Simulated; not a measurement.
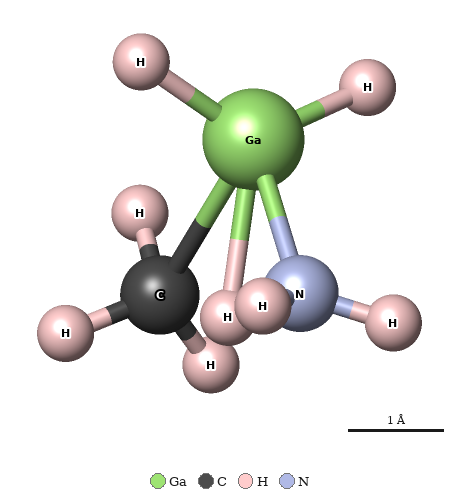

Figure 1. The input geometry (ball-and-stick view, seen at a tilt). Sticks mark near contacts.

**Run report: CH8GaN, molecular dynamics (part 1 of 4)**

- system: CH8GaN
- method: RKS PBE/def2-SVP

It belongs to a series of runs on one base structure; here: dynamics from the highest image of the converged band.

## Input file
```yaml
crystal:
  periodic: [false, false, false]
  atoms:
    - { symbol: Ga, position_ang: [0.039934, -0.389622, 0.083033] }
    - { symbol: C, position_ang: [-0.104897, -0.003101, 2.314287] }
    - { symbol: H, position_ang: [-1.038089, -0.057867, 2.912561] }
    - { symbol: H, position_ang: [0.773785, -0.146689, 2.974742] }
    - { symbol: H, position_ang: [-0.052539, 1.058295, 1.969793] }
    - { symbol: H, position_ang: [1.540456, -0.107385, -0.301053] }
    - { symbol: H, position_ang: [-1.258603, 0.222219, -0.56656] }
    - { symbol: "N", position_ang: [-0.242666, -2.253777, 0.769495] }
    - { symbol: H, position_ang: [-1.13964, -2.71876, 0.582789] }
    - { symbol: H, position_ang: [0.510765, -2.947979, 0.693635] }
    - { symbol: H, position_ang: [-0.202706, -1.276533, 1.735178] }
basis:
  gaussian: { orbitals: def2-SVP }
hamiltonian:
  xc: pbe
md:
  timestep: 0.5
  n_steps: 200
  ensemble: nve
  temperature: 300.0
  initial_velocities: maxwell_boltzmann
  seed: 7206
```

Hardware: 2 threads of Arm Neoverse V1, 24 GiB of memory available, shared host.

Run as:
```bash
dft run input.yaml --threads 2 --pin off --max-ram 3072MiB --backend cpu --events-out ev --progress --plain --runs-dir out
```

## What the program printed
```
Engine: dft, aarch64-unknown-linux-gnu
Functional definition: PBE
  parameter kappa = 0.804
  parameter beta = 0.06672455060314922
  exchange = pbe_x(kappa = kappa, mu = beta*pi^2/3)
  correlation = pbe_c(beta = beta)
1149 factors; their error is unknown
mean field evaluation 1: about -55001.2841 eV, gradient 7.9e1 eV
mean field evaluation 2: about -54961.2605 eV, gradient 1.4e2 eV
mean field evaluation 4: about -55013.5318 eV, gradient 1.5e1 eV
mean field evaluation 8: about -55014.0447 eV, gradient 1.2e-1 eV
mean field evaluation 16: about -55013.9975 eV, gradient 9.6e-5 eV
mean field -55013.99750059 eV, -2021.7271183198 hartree, gradient 1.6e-5 eV, S^2 0.000000; 0 other end points of the search recorded, 0 dependent functions left out
the calculation of the forces begins
reference -55013.99754039 eV, -2021.7271197826 hartree; 26, 26 occupied and 74, 74 virtual orbitals, 1149 factors
md step     0: t =     0.00 fs  T =   300.0 K  F+E_penalty+E_count = -55013.99750059 eV  E_kin = 0.349002 eV  conserved = -55013.64849859 eV  (26 SCF iters)
these checks for a lower state are left out or cut short: starts, cluster_reference, orbital_swaps, neighbouring_geometries, increment
1149 factors; their error is unknown
mean field -55013.98964324 eV, -2021.7268295676 hartree, gradient 2.1e-5 eV, S^2 0.000000; 0 other end points of the search recorded, 0 dependent functions left out
the calculation of the forces begins
reference -55013.98968301 eV, -2021.7268310289 hartree; 26, 26 occupied and 74, 74 virtual orbitals, 1149 factors
md step     1: t =     0.50 fs  T =   293.4 K  F+E_penalty+E_count = -55013.98964324 eV  E_kin = 0.341346 eV  conserved = -55013.64829765 eV  (30 SCF iters)
[... from here on the SCF iterations and repeated set-up lines of each step are left out, up to the last step ...]
md step     2: t =     1.00 fs  T =   275.5 K  F+E_penalty+E_count = -55013.96844423 eV  E_kin = 0.320529 eV  conserved = -55013.64791500 eV  (30 SCF iters)
md step     3: t =     1.50 fs  T =   251.2 K  F+E_penalty+E_count = -55013.93970142 eV  E_kin = 0.292223 eV  conserved = -55013.64747866 eV  (30 SCF iters)
md step     4: t =     2.00 fs  T =   226.2 K  F+E_penalty+E_count = -55013.91018764 eV  E_kin = 0.263091 eV  conserved = -55013.64709707 eV  (30 SCF iters)
md step     5: t =     2.50 fs  T =   205.5 K  F+E_penalty+E_count = -55013.88591152 eV  E_kin = 0.239069 eV  conserved = -55013.64684285 eV  (30 SCF iters)
md step     6: t =     3.00 fs  T =   192.7 K  F+E_penalty+E_count = -55013.87091497 eV  E_kin = 0.224163 eV  conserved = -55013.64675226 eV  (30 SCF iters)
md step     7: t =     3.50 fs  T =   189.0 K  F+E_penalty+E_count = -55013.86665396 eV  E_kin = 0.219824 eV  conserved = -55013.64682973 eV  (30 SCF iters)
md step     8: t =     4.00 fs  T =   193.3 K  F+E_penalty+E_count = -55013.87191652 eV  E_kin = 0.224866 eV  conserved = -55013.64705059 eV  (30 SCF iters)
md step     9: t =     4.50 fs  T =   202.7 K  F+E_penalty+E_count = -55013.88322898 eV  E_kin = 0.235865 eV  conserved = -55013.64736358 eV  (30 SCF iters)
md step    10: t =     5.00 fs  T =   213.2 K  F+E_penalty+E_count = -55013.89570880 eV  E_kin = 0.248016 eV  conserved = -55013.64769284 eV  (30 SCF iters)
md step    11: t =     5.50 fs  T =   220.4 K  F+E_penalty+E_count = -55013.90430811 eV  E_kin = 0.256363 eV  conserved = -55013.64794487 eV  (30 SCF iters)
md step    12: t =     6.00 fs  T =   221.2 K  F+E_penalty+E_count = -55013.90531083 eV  E_kin = 0.257286 eV  conserved = -55013.64802470 eV  (30 SCF iters)
md step    13: t =     6.50 fs  T =   214.8 K  F+E_penalty+E_count = -55013.89780065 eV  E_kin = 0.249934 eV  conserved = -55013.64786651 eV  (30 SCF iters)
md step    14: t =     7.00 fs  T =   203.8 K  F+E_penalty+E_count = -55013.88461987 eV  E_kin = 0.237147 eV  conserved = -55013.64747336 eV  (30 SCF iters)
md step    15: t =     7.50 fs  T =   193.6 K  F+E_penalty+E_count = -55013.87221636 eV  E_kin = 0.225267 eV  conserved = -55013.64694959 eV  (29 SCF iters)
md step    16: t =     8.00 fs  T =   191.2 K  F+E_penalty+E_count = -55013.86894065 eV  E_kin = 0.222449 eV  conserved = -55013.64649131 eV  (30 SCF iters)
md step    17: t =     8.50 fs  T =   202.6 K  F+E_penalty+E_count = -55013.88202779 eV  E_kin = 0.235722 eV  conserved = -55013.64630619 eV  (27 SCF iters)
md step    18: t =     9.00 fs  T =   230.4 K  F+E_penalty+E_count = -55013.91449069 eV  E_kin = 0.267991 eV  conserved = -55013.64649923 eV  (30 SCF iters)
md step    19: t =     9.50 fs  T =   272.1 K  F+E_penalty+E_count = -55013.96359454 eV  E_kin = 0.316578 eV  conserved = -55013.64701630 eV  (29 SCF iters)
md step    20: t =    10.00 fs  T =   321.5 K  F+E_penalty+E_count = -55014.02172792 eV  E_kin = 0.374027 eV  conserved = -55013.64770078 eV  (30 SCF iters)
md step    21: t =    10.50 fs  T =   370.0 K  F+E_penalty+E_count = -55014.07885860 eV  E_kin = 0.430450 eV  conserved = -55013.64840896 eV  (29 SCF iters)
md step    22: t =    11.00 fs  T =   409.0 K  F+E_penalty+E_count = -55014.12491615 eV  E_kin = 0.475849 eV  conserved = -55013.64906693 eV  (29 SCF iters)
md step    23: t =    11.50 fs  T =   431.2 K  F+E_penalty+E_count = -55014.15126309 eV  E_kin = 0.501663 eV  conserved = -55013.64959979 eV  (30 SCF iters)
md step    24: t =    12.00 fs  T =   431.8 K  F+E_penalty+E_count = -55014.15217494 eV  E_kin = 0.502387 eV  conserved = -55013.64978820 eV  (27 SCF iters)
md step    25: t =    12.50 fs  T =   411.7 K  F+E_penalty+E_count = -55014.12816358 eV  E_kin = 0.478918 eV  conserved = -55013.64924600 eV  (29 SCF iters)
md step    26: t =    13.00 fs  T =   381.1 K  F+E_penalty+E_count = -55014.09107367 eV  E_kin = 0.443307 eV  conserved = -55013.64776704 eV  (28 SCF iters)
md step    27: t =    13.50 fs  T =   360.9 K  F+E_penalty+E_count = -55014.06575951 eV  E_kin = 0.419820 eV  conserved = -55013.64593940 eV  (28 SCF iters)
md step    28: t =    14.00 fs  T =   374.1 K  F+E_penalty+E_count = -55014.08037289 eV  E_kin = 0.435250 eV  conserved = -55013.64512295 eV  (27 SCF iters)
md step    29: t =    14.50 fs  T =   430.4 K  F+E_penalty+E_count = -55014.14688621 eV  E_kin = 0.500727 eV  conserved = -55013.64615886 eV  (27 SCF iters)
md step    30: t =    15.00 fs  T =   517.0 K  F+E_penalty+E_count = -55014.24972128 eV  E_kin = 0.601414 eV  conserved = -55013.64830759 eV  (28 SCF iters)
md step    31: t =    15.50 fs  T =   607.0 K  F+E_penalty+E_count = -55014.35626947 eV  E_kin = 0.706180 eV  conserved = -55013.65008924 eV  (28 SCF iters)
md step    32: t =    16.00 fs  T =   676.8 K  F+E_penalty+E_count = -55014.43814217 eV  E_kin = 0.787406 eV  conserved = -55013.65073625 eV  (28 SCF iters)
md step    33: t =    16.50 fs  T =   715.9 K  F+E_penalty+E_count = -55014.48326393 eV  E_kin = 0.832837 eV  conserved = -55013.65042687 eV  (29 SCF iters)
md step    34: t =    17.00 fs  T =   726.2 K  F+E_penalty+E_count = -55014.49442611 eV  E_kin = 0.844774 eV  conserved = -55013.64965208 eV  (31 SCF iters)
md step    35: t =    17.50 fs  T =   716.7 K  F+E_penalty+E_count = -55014.48249445 eV  E_kin = 0.833752 eV  conserved = -55013.64874243 eV  (30 SCF iters)
md step    36: t =    18.00 fs  T =   699.3 K  F+E_penalty+E_count = -55014.46128493 eV  E_kin = 0.813470 eV  conserved = -55013.64781485 eV  (28 SCF iters)
md step    37: t =    18.50 fs  T =   686.3 K  F+E_penalty+E_count = -55014.44535588 eV  E_kin = 0.798435 eV  conserved = -55013.64692045 eV  (30 SCF iters)
md step    38: t =    19.00 fs  T =   689.9 K  F+E_penalty+E_count = -55014.44881446 eV  E_kin = 0.802636 eV  conserved = -55013.64617822 eV  (30 SCF iters)
md step    39: t =    19.50 fs  T =   719.9 K  F+E_penalty+E_count = -55014.48326414 eV  E_kin = 0.837470 eV  conserved = -55013.64579440 eV  (30 SCF iters)
md step    40: t =    20.00 fs  T =   781.1 K  F+E_penalty+E_count = -55014.55461227 eV  E_kin = 0.908636 eV  conserved = -55013.64597594 eV  (29 SCF iters)
md step    41: t =    20.50 fs  T =   870.9 K  F+E_penalty+E_count = -55014.65998915 eV  E_kin = 1.013170 eV  conserved = -55013.64681936 eV  (29 SCF iters)
md step    42: t =    21.00 fs  T =   978.3 K  F+E_penalty+E_count = -55014.78640603 eV  E_kin = 1.138150 eV  conserved = -55013.64825629 eV  (29 SCF iters)
md step    43: t =    21.50 fs  T =  1084.8 K  F+E_penalty+E_count = -55014.91201248 eV  E_kin = 1.261962 eV  conserved = -55013.65005073 eV  (28 SCF iters)
md step    44: t =    22.00 fs  T =  1167.7 K  F+E_penalty+E_count = -55015.01013435 eV  E_kin = 1.358381 eV  conserved = -55013.65175348 eV  (28 SCF iters)
md step    45: t =    22.50 fs  T =  1207.0 K  F+E_penalty+E_count = -55015.05673157 eV  E_kin = 1.404120 eV  conserved = -55013.65261185 eV  (27 SCF iters)
md step    46: t =    23.00 fs  T =  1195.1 K  F+E_penalty+E_count = -55015.04207891 eV  E_kin = 1.390348 eV  conserved = -55013.65173077 eV  (28 SCF iters)
md step    47: t =    23.50 fs  T =  1147.0 K  F+E_penalty+E_count = -55014.98323796 eV  E_kin = 1.334297 eV  conserved = -55013.64894096 eV  (27 SCF iters)
md step    48: t =    24.00 fs  T =  1099.0 K  F+E_penalty+E_count = -55014.92434744 eV  E_kin = 1.278470 eV  conserved = -55013.64587775 eV  (28 SCF iters)
md step    49: t =    24.50 fs  T =  1088.5 K  F+E_penalty+E_count = -55014.91140193 eV  E_kin = 1.266283 eV  conserved = -55013.64511916 eV  (27 SCF iters)
md step    50: t =    25.00 fs  T =  1124.9 K  F+E_penalty+E_count = -55014.95586419 eV  E_kin = 1.308645 eV  conserved = -55013.64721919 eV  (26 SCF iters)
md step    51: t =    25.50 fs  T =  1183.6 K  F+E_penalty+E_count = -55015.02695749 eV  E_kin = 1.376939 eV  conserved = -55013.65001869 eV  (27 SCF iters)
md step    52: t =    26.00 fs  T =  1229.3 K  F+E_penalty+E_count = -55015.08156629 eV  E_kin = 1.430136 eV  conserved = -55013.65143024 eV  (27 SCF iters)
md step    53: t =    26.50 fs  T =  1241.2 K  F+E_penalty+E_count = -55015.09510793 eV  E_kin = 1.443905 eV  conserved = -55013.65120301 eV  (27 SCF iters)
md step    54: t =    27.00 fs  T =  1218.3 K  F+E_penalty+E_count = -55015.06747548 eV  E_kin = 1.417308 eV  conserved = -55013.65016774 eV  (27 SCF iters)
md step    55: t =    27.50 fs  T =  1171.7 K  F+E_penalty+E_count = -55015.01218147 eV  E_kin = 1.363094 eV  conserved = -55013.64908760 eV  (27 SCF iters)
md step    56: t =    28.00 fs  T =  1114.6 K  F+E_penalty+E_count = -55014.94491520 eV  E_kin = 1.296626 eV  conserved = -55013.64828910 eV  (27 SCF iters)
md step    57: t =    28.50 fs  T =  1057.5 K  F+E_penalty+E_count = -55014.87805425 eV  E_kin = 1.230287 eV  conserved = -55013.64776740 eV  (27 SCF iters)
md step    58: t =    29.00 fs  T =  1008.1 K  F+E_penalty+E_count = -55014.82015873 eV  E_kin = 1.172762 eV  conserved = -55013.64739687 eV  (29 SCF iters)
md step    59: t =    29.50 fs  T =   971.7 K  F+E_penalty+E_count = -55014.77747557 eV  E_kin = 1.130385 eV  conserved = -55013.64709069 eV  (30 SCF iters)
md step    60: t =    30.00 fs  T =   952.5 K  F+E_penalty+E_count = -55014.75501789 eV  E_kin = 1.108124 eV  conserved = -55013.64689350 eV  (30 SCF iters)
md step    61: t =    30.50 fs  T =   953.1 K  F+E_penalty+E_count = -55014.75578313 eV  E_kin = 1.108784 eV  conserved = -55013.64699901 eV  (27 SCF iters)
md step    62: t =    31.00 fs  T =   971.6 K  F+E_penalty+E_count = -55014.77790285 eV  E_kin = 1.130247 eV  conserved = -55013.64765544 eV  (28 SCF iters)
md step    63: t =    31.50 fs  T =   999.1 K  F+E_penalty+E_count = -55014.81123516 eV  E_kin = 1.162287 eV  conserved = -55013.64894807 eV  (27 SCF iters)
md step    64: t =    32.00 fs  T =  1019.6 K  F+E_penalty+E_count = -55014.83670159 eV  E_kin = 1.186180 eV  conserved = -55013.65052167 eV  (27 SCF iters)
md step    65: t =    32.50 fs  T =  1015.0 K  F+E_penalty+E_count = -55014.83225177 eV  E_kin = 1.180781 eV  conserved = -55013.65147116 eV  (27 SCF iters)
md step    66: t =    33.00 fs  T =   976.3 K  F+E_penalty+E_count = -55014.78651250 eV  E_kin = 1.135764 eV  conserved = -55013.65074819 eV  (27 SCF iters)
md step    67: t =    33.50 fs  T =   915.3 K  F+E_penalty+E_count = -55014.71313981 eV  E_kin = 1.064815 eV  conserved = -55013.64832432 eV  (26 SCF iters)
md step    68: t =    34.00 fs  T =   862.3 K  F+E_penalty+E_count = -55014.64924286 eV  E_kin = 1.003196 eV  conserved = -55013.64604679 eV  (26 SCF iters)
md step    69: t =    34.50 fs  T =   844.0 K  F+E_penalty+E_count = -55014.62802130 eV  E_kin = 0.981905 eV  conserved = -55013.64611645 eV  (27 SCF iters)
md step    70: t =    35.00 fs  T =   859.5 K  F+E_penalty+E_count = -55014.64821898 eV  E_kin = 0.999892 eV  conserved = -55013.64832676 eV  (27 SCF iters)
md step    71: t =    35.50 fs  T =   882.3 K  F+E_penalty+E_count = -55014.67687748 eV  E_kin = 1.026449 eV  conserved = -55013.65042851 eV  (27 SCF iters)
md step    72: t =    36.00 fs  T =   885.2 K  F+E_penalty+E_count = -55014.68075439 eV  E_kin = 1.029815 eV  conserved = -55013.65093930 eV  (27 SCF iters)
md step    73: t =    36.50 fs  T =   858.6 K  F+E_penalty+E_count = -55014.64889504 eV  E_kin = 0.998790 eV  conserved = -55013.65010470 eV  (27 SCF iters)
md step    74: t =    37.00 fs  T =   809.9 K  F+E_penalty+E_count = -55014.59104353 eV  E_kin = 0.942210 eV  conserved = -55013.64883395 eV  (27 SCF iters)
md step    75: t =    37.50 fs  T =   754.1 K  F+E_penalty+E_count = -55014.52500690 eV  E_kin = 0.877244 eV  conserved = -55013.64776242 eV  (27 SCF iters)
md step    76: t =    38.00 fs  T =   704.6 K  F+E_penalty+E_count = -55014.46679840 eV  E_kin = 0.819706 eV  conserved = -55013.64709244 eV  (28 SCF iters)
md step    77: t =    38.50 fs  T =   670.6 K  F+E_penalty+E_count = -55014.42691847 eV  E_kin = 0.780132 eV  conserved = -55013.64678617 eV  (28 SCF iters)
md step    78: t =    39.00 fs  T =   656.5 K  F+E_penalty+E_count = -55014.41043138 eV  E_kin = 0.763680 eV  conserved = -55013.64675129 eV  (28 SCF iters)
md step    79: t =    39.50 fs  T =   662.9 K  F+E_penalty+E_count = -55014.41813878 eV  E_kin = 0.771214 eV  conserved = -55013.64692495 eV  (29 SCF iters)
md step    80: t =    40.00 fs  T =   687.8 K  F+E_penalty+E_count = -55014.44748031 eV  E_kin = 0.800187 eV  conserved = -55013.64729315 eV  (28 SCF iters)
md step    81: t =    40.50 fs  T =   726.3 K  F+E_penalty+E_count = -55014.49279463 eV  E_kin = 0.844913 eV  conserved = -55013.64788199 eV  (27 SCF iters)
md step    82: t =    41.00 fs  T =   770.5 K  F+E_penalty+E_count = -55014.54507912 eV  E_kin = 0.896362 eV  conserved = -55013.64871756 eV  (27 SCF iters)
md step    83: t =    41.50 fs  T =   809.9 K  F+E_penalty+E_count = -55014.59193177 eV  E_kin = 0.942218 eV  conserved = -55013.64971406 eV  (27 SCF iters)
md step    84: t =    42.00 fs  T =   832.9 K  F+E_penalty+E_count = -55014.61938995 eV  E_kin = 0.968899 eV  conserved = -55013.65049124 eV  (28 SCF iters)
md step    85: t =    42.50 fs  T =   831.9 K  F+E_penalty+E_count = -55014.61809405 eV  E_kin = 0.967757 eV  conserved = -55013.65033729 eV  (27 SCF iters)
md step    86: t =    43.00 fs  T =   812.1 K  F+E_penalty+E_count = -55014.59349100 eV  E_kin = 0.944719 eV  conserved = -55013.64877155 eV  (27 SCF iters)
md step    87: t =    43.50 fs  T =   794.8 K  F+E_penalty+E_count = -55014.57123111 eV  E_kin = 0.924612 eV  conserved = -55013.64661890 eV  (27 SCF iters)
md step    88: t =    44.00 fs  T =   806.0 K  F+E_penalty+E_count = -55014.58360588 eV  E_kin = 0.937686 eV  conserved = -55013.64592022 eV  (27 SCF iters)
md step    89: t =    44.50 fs  T =   853.5 K  F+E_penalty+E_count = -55014.64054193 eV  E_kin = 0.992920 eV  conserved = -55013.64762234 eV  (27 SCF iters)
md step    90: t =    45.00 fs  T =   916.9 K  F+E_penalty+E_count = -55014.71682105 eV  E_kin = 1.066644 eV  conserved = -55013.65017695 eV  (26 SCF iters)
md step    91: t =    45.50 fs  T =   964.5 K  F+E_penalty+E_count = -55014.77358174 eV  E_kin = 1.122049 eV  conserved = -55013.65153228 eV  (27 SCF iters)
md step    92: t =    46.00 fs  T =   977.1 K  F+E_penalty+E_count = -55014.78796099 eV  E_kin = 1.136732 eV  conserved = -55013.65122945 eV  (27 SCF iters)
md step    93: t =    46.50 fs  T =   955.4 K  F+E_penalty+E_count = -55014.76154811 eV  E_kin = 1.111486 eV  conserved = -55013.65006192 eV  (27 SCF iters)
md step    94: t =    47.00 fs  T =   912.3 K  F+E_penalty+E_count = -55014.71014270 eV  E_kin = 1.061279 eV  conserved = -55013.64886354 eV  (27 SCF iters)
md step    95: t =    47.50 fs  T =   862.6 K  F+E_penalty+E_count = -55014.65142670 eV  E_kin = 1.003441 eV  conserved = -55013.64798604 eV  (27 SCF iters)
md step    96: t =    48.00 fs  T =   818.0 K  F+E_penalty+E_count = -55014.59901426 eV  E_kin = 0.951587 eV  conserved = -55013.64742737 eV  (27 SCF iters)
md step    97: t =    48.50 fs  T =   786.3 K  F+E_penalty+E_count = -55014.56182760 eV  E_kin = 0.914726 eV  conserved = -55013.64710162 eV  (27 SCF iters)
md step    98: t =    49.00 fs  T =   772.0 K  F+E_penalty+E_count = -55014.54503865 eV  E_kin = 0.898048 eV  conserved = -55013.64699070 eV  (28 SCF iters)
md step    99: t =    49.50 fs  T =   776.3 K  F+E_penalty+E_count = -55014.55025256 eV  E_kin = 0.903096 eV  conserved = -55013.64715630 eV  (29 SCF iters)
md step   100: t =    50.00 fs  T =   796.8 K  F+E_penalty+E_count = -55014.57463493 eV  E_kin = 0.926955 eV  conserved = -55013.64768040 eV  (29 SCF iters)
md step   101: t =    50.50 fs  T =   826.3 K  F+E_penalty+E_count = -55014.60983725 eV  E_kin = 0.961253 eV  conserved = -55013.64858438 eV  (29 SCF iters)
md step   102: t =    51.00 fs  T =   852.9 K  F+E_penalty+E_count = -55014.64197196 eV  E_kin = 0.992236 eV  conserved = -55013.64973607 eV  (28 SCF iters)
md step   103: t =    51.50 fs  T =   862.4 K  F+E_penalty+E_count = -55014.65403517 eV  E_kin = 1.003272 eV  conserved = -55013.65076270 eV  (29 SCF iters)
md step   104: t =    52.00 fs  T =   843.2 K  F+E_penalty+E_count = -55014.63196587 eV  E_kin = 0.980914 eV  conserved = -55013.65105189 eV  (28 SCF iters)
md step   105: t =    52.50 fs  T =   794.1 K  F+E_penalty+E_count = -55014.57384293 eV  E_kin = 0.923783 eV  conserved = -55013.65005971 eV  (29 SCF iters)
md step   106: t =    53.00 fs  T =   729.9 K  F+E_penalty+E_count = -55014.49708937 eV  E_kin = 0.849077 eV  conserved = -55013.64801193 eV  (28 SCF iters)
```

Time and hardware: the PBE/def2-SVP dynamics run behind this (11 atoms in its input) took 5.1 min of wall time on 2 threads of Arm Neoverse V1. The machine was shared with other jobs. The program was a development build.
